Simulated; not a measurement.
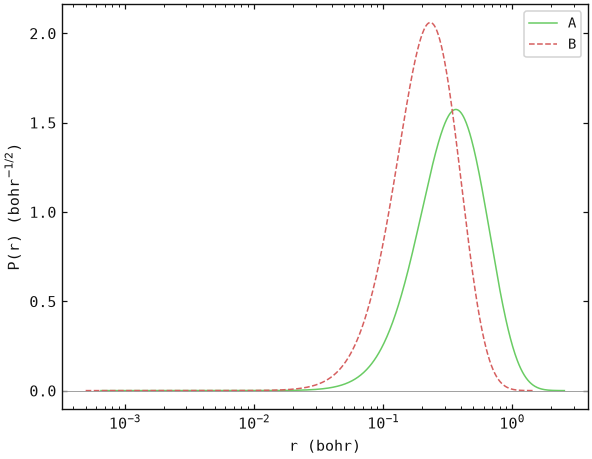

Two nuclei with the same 53 electrons, [Kr] 4d10 4f7 (4f5/2: 6, 4f7/2: 1), were computed: Ir²⁴⁺; Md⁴⁸⁺. Theory: Dirac Kohn-Sham, BLYP, spin-unpolarised, spherical densities, point nucleus (computed with the in-house radial solver).

The plot shows P(r) = r R(r) of the 4f7/2 orbital in both runs (large components where relativistic).

Assign A and B.

A is Ir²⁴⁺ (⟨r⟩ = 0.444 bohr, eigenvalue −720.7 eV); B is Md⁴⁸⁺ (⟨r⟩ = 0.271 bohr, eigenvalue −2507 eV). The larger nuclear charge pulls the orbital in.

Timing: two timed runs behind this took 0.15 s of wall time each, on one thread (processor not recorded).
